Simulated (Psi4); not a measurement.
C6H12HgNO4 (charge −1): property calculation (part 1 of 2)

- system: C6H12HgNO4, charge −1
- method: RPBE/def2-TZVP, RKS, core potentials def2 (Psi4 1.11)

The geometry comes from this level: GFN2-xTB.

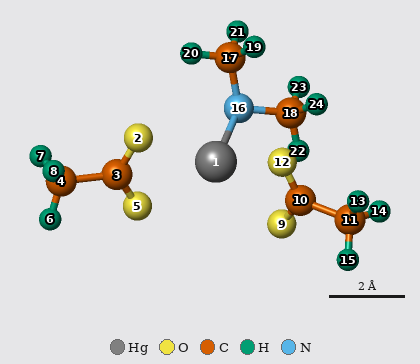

Fig. 1: The structure (ball-and-stick view, seen at a tilt; atoms are numbered from 1 in the order of the input). Sticks mark near contacts. Bond lengths as drawn: C–C 1.53 Å, C–H 1.09 to 1.10 Å, C–N 1.45 Å, C–O 1.25 Å and Hg–N 2.10 Å.

Summary:

- outcome: converged
- total energy: −745.403350 hartree
- basis functions: 456
- HOMO: −0.35 eV
- LUMO: 2.19 eV
- hardware: 1 thread of Intel Xeon @ 2.90GHz (Ice Lake), 192 GiB of memory available, shared host
- wall time: 3.7 min
- peak memory: 2.7 GiB

Input file (job.in):
```
memory 3300 MB

molecule {
  -1 1
  Hg    -0.331270    -0.060660    -0.293960
  O     -2.443140     0.118330     0.934250
  C     -3.070010    -0.232900    -0.082940
  C     -4.599440    -0.280620     0.001610
  O     -2.540780    -0.534150    -1.171520
  H     -4.995380    -0.897130    -0.800120
  H     -4.978960     0.733910    -0.101560
  H     -4.900110    -0.670290     0.970350
  O      1.168840    -1.801340    -1.117420
  C      1.624220    -1.985860     0.028670
  C      2.794270    -2.965820     0.175360
  O      1.204220    -1.421620     1.056840
  H      2.948700    -3.205080     1.223530
  H      3.689080    -2.496700    -0.228430
  H      2.586270    -3.866910    -0.395440
  N      0.630040     1.797900    -0.475470
  C      0.509660     2.601130     0.727930
  C      2.034110     1.682200    -0.819570
  H      1.079040     2.192290     1.581690
  H     -0.539050     2.684720     1.014420
  H      0.898790     3.611760     0.525740
  H      2.147670     1.075460    -1.717660
  H      2.439420     2.686090    -1.021770
  H      2.643830     1.235280    -0.014490
}

set basis def2-TZVP
set scf_type df

e, wfn = energy("rpbe", return_wfn=True)
oeprop(wfn, "QUADRUPOLE", "DIPOLE", "WIBERG_LOWDIN_INDICES")
print_variables()
```

Launch command:
```bash
psi4 job.in job.out -n 1
```

The program's output:
```
Psi4 1.11 release

   => Loading Basis Set <=

    Name: DEF2-TZVP
    Role: ORBITAL
    Keyword: BASIS

    !!!  WARNING: ECP capability is in beta. Please check occupations closely.  !!!

         ---------------------------------------------------------
                                   SCF
                              RKS Reference
                        1 Threads,   3147 MiB Core
         ---------------------------------------------------------

  ==> Geometry <==

    Molecular point group: c1
    Full point group: C1

    Geometry (in Angstrom), charge = -1, multiplicity = 1:

       Center              X                  Y                   Z               Mass
    ------------   -----------------  -----------------  -----------------  -----------------
         HG          -0.042054390324     0.094133906903    -0.103390442130   201.970643400000
         O           -2.153924390324     0.273123906903     1.124819557870    15.994914619570
         C           -2.780794390324    -0.078106093097     0.107629557870    12.000000000000
         C           -4.310224390324    -0.125826093097     0.192179557870    12.000000000000
         O           -2.251564390324    -0.379356093097    -0.980950442130    15.994914619570
         H           -4.706164390324    -0.742336093097    -0.609550442130     1.007825032230
         H           -4.689744390324     0.888703906903     0.089009557870     1.007825032230
         H           -4.610894390324    -0.515496093097     1.160919557870     1.007825032230
         O            1.458055609676    -1.646546093097    -0.926850442130    15.994914619570
         C            1.913435609676    -1.831066093097     0.219239557870    12.000000000000
         C            3.083485609676    -2.811026093097     0.365929557870    12.000000000000
         O            1.493435609676    -1.266826093097     1.247409557870    15.994914619570
         H            3.237915609676    -3.050286093097     1.414099557870     1.007825032230
         H            3.978295609676    -2.341906093097    -0.037860442130     1.007825032230
         H            2.875485609676    -3.712116093097    -0.204870442130     1.007825032230
         N            0.919255609676     1.952693906903    -0.284900442130    14.003074004430
         C            0.798875609676     2.755923906903     0.918499557870    12.000000000000
         C            2.323325609676     1.836993906903    -0.629000442130    12.000000000000
         H            1.368255609676     2.347083906903     1.772259557870     1.007825032230
         H           -0.249834390324     2.839513906903     1.204989557870     1.007825032230
         H            1.188005609676     3.766553906903     0.716309557870     1.007825032230
         H            2.436885609676     1.230253906903    -1.527090442130     1.007825032230
         H            2.728635609676     2.840883906903    -0.831200442130     1.007825032230
         H            2.933045609676     1.390073906903     0.176079557870     1.007825032230

  Running in c1 symmetry.

  Rotational constants: A =      0.03076  B =      0.01620  C =      0.01227 [cm^-1]
  Rotational constants: A =    922.24374  B =    485.60131  C =    367.72754 [MHz]
  Nuclear repulsion =  900.497834767460745

  Charge       = -1
  Multiplicity = 1
  Electrons    = 108
  Nalpha       = 54
  Nbeta        = 54

  ==> Algorithm <==

  SCF Algorithm Type is DF.
  DIIS enabled.
  MOM disabled.
  Fractional occupation disabled.
  Guess Type is SAD.
  Energy threshold   = 1.00e-06
  Density threshold  = 1.00e-06
  Integral threshold = 1.00e-12

  ==> Primary Basis <==

  Basis Set: DEF2-TZVP
    Blend: DEF2-TZVP
    Number of shells: 184
    Number of basis functions: 456
    Number of Cartesian functions: 517
    Spherical Harmonics?: true
    Max angular momentum: 3

  Core potential: DEF2-TZVP
    Number of shells: 4
    Number of ECP primitives: 10
    Number of ECP core electrons: 60
    Max angular momentum: 3

  ==> DFT Potential <==

   => LibXC <=

    Version 7.1.2

   => Composite Functional: RPBE <=

    RPBE GGA Exchange-Correlation Functional

    Deriv               =              1
    GGA                 =           TRUE
    Meta                =          FALSE

    Exchange Hybrid     =          FALSE
    MP2 Hybrid          =          FALSE

   => Exchange Functionals <=

    1.0000    XC_GGA_X_RPBE

   => Correlation Functionals <=

    1.0000     XC_GGA_C_PBE

   => LibXC Density Thresholds  <==

    XC_GGA_C_PBE:  1.00E-12
    XC_GGA_X_RPBE:  1.00E-15

   => Molecular Quadrature <=

    Radial Scheme          =       TREUTLER
    Pruning Scheme         =           NONE
    Nuclear Scheme         =       TREUTLER

    Blocking Scheme        =         OCTREE
    BS radius alpha        =              1
    Pruning alpha          =              1
    Radial Points          =             75
    Spherical Points       =            302
    Total Points           =         507584
    Total Blocks           =           3684
    Max Points             =            256
    Max Functions          =            371
    Weights Tolerance      =       1.00E-15

   => Loading Basis Set <=

    Name: (DEF2-TZVP AUX)
    Role: JKFIT
    Keyword: DF_BASIS_SCF

  ==> Integral Setup <==

  DFHelper Memory: AOs need 1.611 GiB; user supplied 1.611 GiB.
  SCF_SUBTYPE=INCORE selected. In-core MEM_DF algorithm will be used.
  Using in-core AOs.

  ==> MemDFJK: Density-Fitted J/K Matrices <==

    J tasked:                   Yes
    K tasked:                    No
    wK tasked:                   No
    Memory [MiB]:              1650
    Algorithm:                 Core
    Schwarz Cutoff:           1E-12
    Mask sparsity (%):      23.5736
    Fitting Condition:        1E-10

   => Auxiliary Basis Set <=

  Basis Set: (DEF2-TZVP AUX)
    Blend: DEF2-UNIVERSAL-JKFIT
    Number of shells: 398
    Number of basis functions: 1298
    Number of Cartesian functions: 1604
    Spherical Harmonics?: true
    Max angular momentum: 6

  Cached 20.0% of DFT collocation blocks in 0.620 [GiB].

  Minimum eigenvalue in the overlap matrix is 3.5407956197E-04.
  Reciprocal condition number of the overlap matrix is 4.0121314013E-05.
    Using symmetric orthogonalization.

  ==> Pre-Iterations <==

  SCF Guess: Superposition of Atomic Densities via on-the-fly atomic UHF (no occupation information).

   -------------------------
    Irrep   Nso     Nmo
   -------------------------
     A        456     456
   -------------------------
    Total     456     456
   -------------------------

  ==> Iterations <==

                           Total Energy        Delta E     RMS |[F,P]|

   @DF-RKS iter SAD:  -743.57982676480185   -7.43580e+02   0.00000e+00
   @DF-RKS iter   1:  -743.74239289076922   -1.62566e-01   4.15673e-03 ADIIS/DIIS
   @DF-RKS iter   2:  -735.09881894888895    8.64357e+00   8.86357e-03 ADIIS/DIIS
   @DF-RKS iter   3:  -744.75323696243186   -9.65442e+00   2.48389e-03 ADIIS/DIIS
   @DF-RKS iter   4:  -745.27381099503668   -5.20574e-01   1.18077e-03 ADIIS/DIIS
   @DF-RKS iter   5:  -745.32982564554311   -5.60147e-02   9.23916e-04 ADIIS/DIIS
   @DF-RKS iter   6:  -745.39259070614003   -6.27651e-02   3.61001e-04 ADIIS/DIIS
   @DF-RKS iter   7:  -745.39968096254688   -7.09026e-03   2.03820e-04 ADIIS/DIIS
   @DF-RKS iter   8:  -745.40311839703588   -3.43743e-03   5.37006e-05 DIIS
   @DF-RKS iter   9:  -745.40331889591050   -2.00499e-04   1.89089e-05 DIIS
   @DF-RKS iter  10:  -745.40334524739819   -2.63515e-05   7.22882e-06 DIIS
   @DF-RKS iter  11:  -745.40334926047103   -4.01307e-06   1.81057e-06 DIIS
   @DF-RKS iter  12:  -745.40334937335774   -1.12887e-07   1.40642e-06 DIIS
   @DF-RKS iter  13:  -745.40334952473654   -1.51379e-07   4.09556e-07 DIIS
  Energy and wave function converged.

  ==> Post-Iterations <==

   Electrons on quadrature grid:
      Ntotal   =  107.9999429451 ; deviation = -5.705e-05

    Orbital Energies [Eh]
    ---------------------

    Doubly Occupied:

       1A    -18.600965     2A    -18.595357     3A    -18.591022
       4A    -18.589020     5A    -13.830790     6A     -9.851451
       7A     -9.845042     8A     -9.774791     9A     -9.770364
      10A     -9.769516    11A     -9.769305    12A     -4.125613
      13A     -2.303303    14A     -2.300562    15A     -2.298639
      16A     -0.837056    17A     -0.829645    18A     -0.743644
      19A     -0.736459    20A     -0.655757    21A     -0.538424
      22A     -0.532935    23A     -0.490726    24A     -0.401329
      25A     -0.332752    26A     -0.325565    27A     -0.283482
      28A     -0.276901    29A     -0.275952    30A     -0.272839
      31A     -0.267732    32A     -0.266748    33A     -0.261631
      34A     -0.257036    35A     -0.251610    36A     -0.231538
      37A     -0.226450    38A     -0.223849    39A     -0.213689
      40A     -0.211121    41A     -0.204479    42A     -0.196240
      43A     -0.194561    44A     -0.190786    45A     -0.189401
      46A     -0.172619    47A     -0.148300    48A     -0.098847
      49A     -0.092460    50A     -0.087912    51A     -0.075634
      52A     -0.072142    53A     -0.058120    54A     -0.013009

    Virtual:

      55A      0.080620    56A      0.125156    57A      0.130616
      58A      0.137908    59A      0.141153    60A      0.145133
      61A      0.154120    62A      0.177079    63A      0.187364
      64A      0.199705    65A      0.201113    66A      0.202376
      67A      0.206690    68A      0.215040    69A      0.220778
      70A      0.225013    71A      0.236144    72A      0.239374
      73A      0.242801    74A      0.250582    75A      0.267098
      76A      0.287108    77A      0.289774    78A      0.299763
      79A      0.303368    80A      0.312509    81A      0.318153
      82A      0.319107    83A      0.325978    84A      0.331712
      85A      0.343564    86A      0.351900    87A      0.359332
      88A      0.371349    89A      0.375469    90A      0.397137
      91A      0.415707    92A      0.420866    93A      0.443650
      94A      0.450052    95A      0.456363    96A      0.462789
      97A      0.468666    98A      0.481798    99A      0.489325
     100A      0.495217   101A      0.503773   102A      0.506711
     103A      0.511255   104A      0.521413   105A      0.534098
     106A      0.537208   107A      0.540218   108A      0.543443
     109A      0.548325   110A      0.549906   111A      0.559457
     112A      0.568919   113A      0.576070   114A      0.581163
     115A      0.587041   116A      0.602291   117A      0.606618
     118A      0.613984   119A      0.618589   120A      0.620792
     121A      0.631076   122A      0.638722   123A      0.644265
     124A      0.652651   125A      0.660844   126A      0.665970
     127A      0.690022   128A      0.698172   129A      0.703049
     130A      0.709492   131A      0.719972   132A      0.724629
     133A      0.734316   134A      0.762350   135A      0.765523
     136A      0.772664   137A      0.786901   138A      0.792176
     139A      0.808991   140A      0.812148   141A      0.841694
     142A      0.861331   143A      0.869578   144A      0.887641
     145A      0.904864   146A      0.927753   147A      0.935904
     148A      0.973002   149A      0.975355   150A      0.982534
     151A      0.990682   152A      1.003355   153A      1.008416
     154A      1.015156   155A      1.021924   156A      1.032745
     157A      1.035023   158A      1.053663   159A      1.070929
     160A      1.081204   161A      1.108798   162A      1.117787
     163A      1.125657   164A      1.136635   165A      1.145695
     166A      1.153895   167A      1.172519   168A      1.194214
     169A      1.216543   170A      1.232581   171A      1.243461
     172A      1.280178   173A      1.311935   174A      1.331274
     175A      1.352569   176A      1.395565   177A      1.397240
     178A      1.418898   179A      1.434080   180A      1.459083
     181A      1.472561   182A      1.485833   183A      1.493779
     184A      1.507694   185A      1.527142   186A      1.537949
     187A      1.558223   188A      1.561174   189A      1.571054
     190A      1.576513   191A      1.583238   192A      1.584644
     193A      1.589408   194A      1.606081   195A      1.612264
     196A      1.614110   197A      1.622737   198A      1.625855
     199A      1.638764   200A      1.645044   201A      1.650897
     202A      1.658973   203A      1.663061   204A      1.678059
     205A      1.686058   206A      1.692581   207A      1.711484
     208A      1.729964   209A      1.742719   210A      1.751576
     211A      1.762620   212A      1.767415   213A      1.771279
     214A      1.778131   215A      1.806752   216A      1.811767
     217A      1.831608   218A      1.839282   219A      1.846449
     220A      1.874896   221A      1.897848   222A      1.918049
     223A      1.925367   224A      1.936926   225A      1.956016
     226A      1.958422   227A      1.971635   228A      2.001524
     229A      2.010450   230A      2.022342   231A      2.037937
     232A      2.053729   233A      2.062440   234A      2.070301
     235A      2.079377   236A      2.087660   237A      2.107728
     238A      2.124628   239A      2.148308   240A      2.151462
     241A      2.159692   242A      2.182892   243A      2.188403
     244A      2.217457   245A      2.226715   246A      2.230924
     247A      2.236782   248A      2.242039   249A      2.265881
     250A      2.281379   251A      2.287750   252A      2.295911
     253A      2.309930   254A      2.320804   255A      2.347470
     256A      2.357195   257A      2.367600   258A      2.373320
     259A      2.391285   260A      2.392817   261A      2.401913
     262A      2.421196   263A      2.425753   264A      2.437044
     265A      2.446782   266A      2.474996   267A      2.491181
     268A      2.506956   269A      2.525473   270A      2.575330
     271A      2.576465   272A      2.584391   273A      2.592937
     274A      2.599362   275A      2.606763   276A      2.615303
     277A      2.616460   278A      2.629412   279A      2.641849
     280A      2.682296   281A      2.694731   282A      2.716216
     283A      2.749948   284A      2.773554   285A      2.792625
     286A      2.802985   287A      2.809250   288A      2.822246
     289A      2.835300   290A      2.845154   291A      2.848968
     292A      2.852555   293A      2.891907   294A      2.927739
     295A      2.966178   296A      2.992572   297A      3.001465
     298A      3.021001   299A      3.041083   300A      3.043855
     301A      3.066109   302A      3.073278   303A      3.090803
     304A      3.097381   305A      3.121199   306A      3.133430
     307A      3.142590   308A      3.146444   309A      3.160511
     310A      3.162543   311A      3.172822   312A      3.192843
     313A      3.198256   314A      3.213219   315A      3.223429
     316A      3.233250   317A      3.253336   318A      3.258372
     319A      3.272431   320A      3.273787   321A      3.293868
     322A      3.305989   323A      3.319885   324A      3.330603
     325A      3.359425   326A      3.361952   327A      3.371037
     328A      3.376484   329A      3.378932   330A      3.394140
     331A      3.422319   332A      3.435120   333A      3.456770
     334A      3.488796   335A      3.492868   336A      3.498336
     337A      3.538909   338A      3.554073   339A      3.561663
     340A      3.567234   341A      3.578116   342A      3.619993
     343A      3.628317   344A      3.646458   345A      3.654504
     346A      3.661356   347A      3.685828   348A      3.692028
     349A      3.708769   350A      3.737736   351A      3.789744
     352A      3.796413   353A      3.836205   354A      3.872780
     355A      3.878715   356A      3.914243   357A      3.918799
     358A      3.994725   359A      3.996967   360A      4.028402
     361A      4.102451   362A      4.119874   363A      4.138557
     364A      4.223438   365A      4.268631   366A      4.276066
     367A      4.344771   368A      4.357226   369A      4.364390
     370A      4.369283   371A      4.428925   372A      4.438215
     373A      4.442742   374A      4.451598   375A      4.464846
     376A      4.476971   377A      4.549430   378A      4.563848
     379A      4.584461   380A      4.618272   381A      4.814049
     382A      4.823964   383A      4.842035   384A      4.901512
     385A      5.059959   386A      5.102355   387A      5.161655
     388A      5.176563   389A      5.183942   390A      5.201610
     391A      5.212084   392A      5.221902   393A      5.231272
     394A      5.241267   395A      5.247907   396A      5.279079
     397A      5.359800   398A      5.368989   399A      5.379364
     400A      5.436448   401A      5.567439   402A      5.574389
     403A      5.580612   404A      5.589516   405A      5.595227
     406A      5.662039   407A      5.672726   408A      5.689361
     409A      5.837240   410A      5.846073   411A      6.073347
     412A      6.080724   413A      6.082353   414A      6.088813
     415A      6.175653   416A      6.183073   417A      6.345570
     418A      6.366580   419A      6.414498   420A      6.423775
     421A      6.487835   422A      6.493917   423A      6.511138
     424A      6.515372   425A      6.566597   426A      6.630351
     427A      6.734912   428A      6.754120   429A      6.802565
     430A      6.811360   431A      6.873042   432A      6.882463
     433A      6.971379   434A      6.991178   435A      7.164791
     436A      7.177656   437A      7.182533   438A      7.194750
     439A      7.201244   440A      7.213291   441A     22.164048
     442A     22.171281   443A     22.241995   444A     22.286296
     445A     23.376707   446A     23.389344   447A     31.976195
     448A     33.299238   449A     35.242397   450A     35.664883
     451A     35.721772   452A     43.500628   453A     43.518043
     454A     43.649747   455A     43.706103   456A    124.736295

    Final Occupation by Irrep:
              A
    DOCC [    54 ]
    NA   [    54 ]
    NB   [    54 ]

  @DF-RKS Final Energy:  -745.40334952473654

   => Energetics <=
```
